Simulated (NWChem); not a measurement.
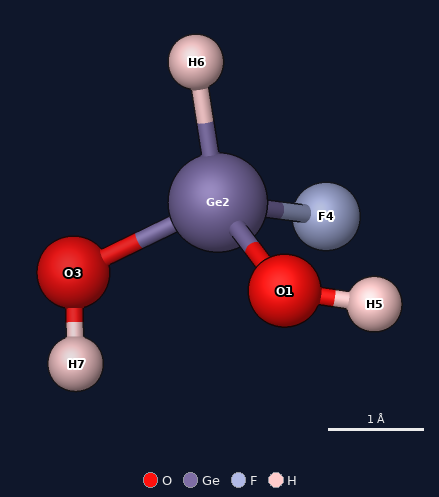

*The structure as given in the input (ball-and-stick view, seen at a tilt; atoms are numbered from 1 in the order of the input). Sticks mark near contacts.*

Bond lengths as drawn: F–Ge 1.74 Å, Ge–H 1.52 Å, Ge–O 1.75 to 1.76 Å and H–O 0.96 Å.

**GeH₃O₂F: energy and gradient calculation (part 1 of 2)**

- system: GeH₃O₂F, SMILES [OH][GeH]([OH])[F]
- method: HF/STO-3G, RHF (NWChem 7.3.0)

The geometry comes from this level: PBE0-D4/def2-TZVP.

**Log**
```
Northwest Computational Chemistry Package (NWChem) 7.3.0
             --------------------------------------------------------

           Job information
           ---------------

    nwchem branch   = 7.3.0
    use scalapack   = T
    input           = struct.nw
    prefix          = struct.
    data base       = ./struct.db
    status          = startup
    nproc           =        1

           Memory information
           ------------------

    heap     =     72089600 doubles =      550.0 Mbytes
    stack    =     72089597 doubles =      550.0 Mbytes
    global   =    144179200 doubles =     1100.0 Mbytes (distinct from heap & stack)
    total    =    288358397 doubles =     2200.0 Mbytes
    verify   = yes
    hardfail = no

           Directory information
           ---------------------

  0 permanent = .
  0 scratch   = .

                                NWChem Input Module
                                -------------------

 Scaling coordinates for geometry "geometry" by  1.889725989
 (inverse scale =  0.529177249)

                             Geometry "geometry" -> ""
                             -------------------------

 Output coordinates in angstroms (scale by  1.889725989 to convert to a.u.)

  No.       Tag          Charge          X              Y              Z
 ---- ---------------- ---------- -------------- -------------- --------------
    1 O                    8.0000    -0.35290000     1.14030000    -0.85930000
    2 Ge                  32.0000    -0.10750000    -0.02680000     0.43240000
    3 O                    8.0000     1.51820000    -0.65600000     0.30760000
    4 F                    9.0000    -1.26030000    -1.28450000     0.11320000
    5 H                    1.0000    -1.20920000     1.04180000    -1.28390000
    6 H                    1.0000    -0.33140000     0.48580000     1.84750000
    7 H                    1.0000     1.80440000    -0.76870000    -0.60310000

      Atomic Mass
      -----------

      O                 15.994910
      Ge                73.921900
      F                 18.998400
      H                  1.007825

 Effective nuclear repulsion energy (a.u.)     327.3279387750

            Nuclear Dipole moment (a.u.)
            ----------------------------
        X                 Y               Z
 ---------------- ---------------- ----------------
    -9.8199610997   -14.7111388759    19.6578745962

            XYZ format geometry
            -------------------
     7
 geometry
 O                    -0.35290000     1.14030000    -0.85930000
 Ge                   -0.10750000    -0.02680000     0.43240000
 O                     1.51820000    -0.65600000     0.30760000
 F                    -1.26030000    -1.28450000     0.11320000
 H                    -1.20920000     1.04180000    -1.28390000
 H                    -0.33140000     0.48580000     1.84750000
 H                     1.80440000    -0.76870000    -0.60310000

 ==============================================================================
                                internuclear distances
 ------------------------------------------------------------------------------
       center one      |      center two      | atomic units |  angstroms
 ------------------------------------------------------------------------------
    2 Ge               |   1 O                |     3.32228  |     1.75808
    3 O                |   2 Ge               |     3.30263  |     1.74768
    4 F                |   2 Ge               |     3.27999  |     1.73570
    5 H                |   1 O                |     1.81575  |     0.96085
    6 H                |   2 Ge               |     2.87549  |     1.52164
    7 H                |   3 O                |     1.81648  |     0.96124
 ------------------------------------------------------------------------------
                         number of included internuclear distances:          6
 ==============================================================================

 ==============================================================================
                                 internuclear angles
 ------------------------------------------------------------------------------
        center 1       |       center 2       |       center 3       |  degrees
 ------------------------------------------------------------------------------
    2 Ge               |   1 O                |   5 H                |   112.40
    1 O                |   2 Ge               |   3 O                |   108.44
    1 O                |   2 Ge               |   4 F                |   104.67
    1 O                |   2 Ge               |   6 H                |   116.05
    3 O                |   2 Ge               |   4 F                |   110.11
    3 O                |   2 Ge               |   6 H                |   108.94
    4 F                |   2 Ge               |   6 H                |   108.51
    2 Ge               |   3 O                |   7 H                |   112.76
 ------------------------------------------------------------------------------
                            number of included internuclear angles:          8
 ==============================================================================

 Summary of "ao basis" -> "" (spherical)
 ------------------------------------------------------------------------------
       Tag                 Description            Shells   Functions and Types
 ---------------- ------------------------------  ------  ---------------------
 *                           STO-3G                   on all atoms

                      Basis "ao basis" -> "ao basis" (spherical)
                      -----
  [basis functions not shown]

 Summary of "ao basis" -> "ao basis" (spherical)
 ------------------------------------------------------------------------------
       Tag                 Description            Shells   Functions and Types
 ---------------- ------------------------------  ------  ---------------------
 O                           STO-3G                  3        5   2s1p
 Ge                          STO-3G                  8       18   4s3p1d
 F                           STO-3G                  3        5   2s1p
 H                           STO-3G                  1        1   1s

                                 NWChem SCF Module
                                 -----------------

  ao basis        = "ao basis"
  functions       =    36
  atoms           =     7
  closed shells   =    30
  open shells     =     0
  charge          =   0.00
  wavefunction    = RHF
  input vectors   = atomic
  output vectors  = ./struct.movecs
  use symmetry    = F
  symmetry adapt  = F

 Summary of "ao basis" -> "ao basis" (spherical)
 ------------------------------------------------------------------------------
       Tag                 Description            Shells   Functions and Types
 ---------------- ------------------------------  ------  ---------------------
 O                           STO-3G                  3        5   2s1p
 Ge                          STO-3G                  8       18   4s3p1d
 F                           STO-3G                  3        5   2s1p
 H                           STO-3G                  1        1   1s

 Forming initial guess at       0.0s

      Superposition of Atomic Density Guess
      -------------------------------------

 Sum of atomic energies:       -2298.57826772

      Non-variational initial energy
      ------------------------------

 Total energy =   -2298.532621
 1-e energy   =   -3886.057328
 2-e energy   =    1260.196769
 HOMO         =      -0.238127
 LUMO         =       0.300285

 Starting SCF solution at       0.2s

 ----------------------------------------------
         Quadratically convergent ROHF

 Convergence threshold     :          1.000E-08
 Maximum no. of iterations :           80
 Final Fock-matrix accuracy:          1.000E-10
 ----------------------------------------------

              iter       energy          gnorm     gmax       time
             ----- ------------------- --------- --------- --------
                 1    -2299.1271866260  1.04D+00  4.02D-01      0.5
                 2    -2299.2440699611  2.17D-01  7.76D-02      0.8
                 3    -2299.2498792031  1.08D-02  4.96D-03      1.2
                 4    -2299.2498971014  4.59D-05  1.50D-05      1.8
                 5    -2299.2498971018  2.14D-09  6.95D-10      2.9

       Final RHF  results
       ------------------

         Total SCF energy =  -2299.249897101799
      One-electron energy =  -3880.417529574468
      Two-electron energy =   1253.839693697659
 Nuclear repulsion energy =    327.327938775009

        Time for solution =      2.6s

             Final eigenvalues
             -----------------

              1
    1 -400.6249
    2  -50.4664
    3  -45.5307
    4  -45.5303
    5  -45.5300
    6  -25.8163
    7  -20.1906
    8  -20.1873
    9   -6.5519
   10   -4.5937
   11   -4.5934
   12   -4.5929
   13   -1.4196
   14   -1.2508
   15   -1.2334
   16   -0.7377
   17   -0.7361
   18   -0.7340
   19   -0.7314
   20   -0.7299
   21   -0.6606
   22   -0.5624
   23   -0.5254
   24   -0.4973
   25   -0.4463
   26   -0.4188
   27   -0.3973
   28   -0.3726
   29   -0.3593
   30   -0.3480
   31    0.4012
   32    0.4496
   33    0.4760
   34    0.5535
   35    0.7172
   36    0.7217

                       ROHF Final Molecular Orbital Analysis
                       -------------------------------------

 Vector   13  Occ=2.000000D+00  E=-1.419586D+00
              MO Center= -1.2D+00, -1.2D+00,  1.3D-01, r^2= 4.2D-01
   Bfn.  Coefficient  Atom+Function         Bfn.  Coefficient  Atom+Function
  ----- ------------  ---------------      ----- ------------  ---------------
    30      0.965937  4 F  s                 29     -0.253360  4 F  s

 Vector   14  Occ=2.000000D+00  E=-1.250794D+00
              MO Center=  4.7D-01,  2.0D-01, -3.3D-01, r^2= 2.4D+00
   Bfn.  Coefficient  Atom+Function         Bfn.  Coefficient  Atom+Function
  ----- ------------  ---------------      ----- ------------  ---------------
     2      0.596354  1 O  s                 25      0.593518  3 O  s
     1     -0.165009  1 O  s                 24     -0.164229  3 O  s

 Vector   15  Occ=2.000000D+00  E=-1.233423D+00
              MO Center=  4.8D-01,  2.0D-01, -3.4D-01, r^2= 2.5D+00
   Bfn.  Coefficient  Atom+Function         Bfn.  Coefficient  Atom+Function
  ----- ------------  ---------------      ----- ------------  ---------------
    25     -0.621457  3 O  s                  2      0.618036  1 O  s
    24      0.169803  3 O  s                  1     -0.168849  1 O  s

 Vector   16  Occ=2.000000D+00  E=-7.377065D-01
              MO Center= -6.6D-02, -3.2D-02,  4.3D-01, r^2= 3.1D-01
   Bfn.  Coefficient  Atom+Function         Bfn.  Coefficient  Atom+Function
  ----- ------------  ---------------      ----- ------------  ---------------
    21      0.623956  2 Ge d  0              23     -0.522945  2 Ge d  2
    22      0.448369  2 Ge d  1              19      0.230863  2 Ge d -2
    20      0.162889  2 Ge d -1

 Vector   17  Occ=2.000000D+00  E=-7.361405D-01
              MO Center= -1.2D-01, -1.6D-03,  4.1D-01, r^2= 2.6D-01
   Bfn.  Coefficient  Atom+Function         Bfn.  Coefficient  Atom+Function
  ----- ------------  ---------------      ----- ------------  ---------------
    20      0.690420  2 Ge d -1              23      0.473916  2 Ge d  2
    21      0.428624  2 Ge d  0              19     -0.201447  2 Ge d -2
    22     -0.181775  2 Ge d  1

 Vector   18  Occ=2.000000D+00  E=-7.339794D-01
              MO Center= -1.1D-01, -3.7D-02,  4.2D-01, r^2= 2.1D-01
   Bfn.  Coefficient  Atom+Function         Bfn.  Coefficient  Atom+Function
  ----- ------------  ---------------      ----- ------------  ---------------
    19      0.853009  2 Ge d -2              23      0.460058  2 Ge d  2
    22      0.181095  2 Ge d  1
```

Time and hardware: the NWChem run behind this (7 atoms in its input) needed 4.2 s (wall time) on one thread of Intel Xeon Platinum 8488C (Sapphire Rapids). Command: `nwchem struct.nw > struct.out`. The host was shared with other jobs.
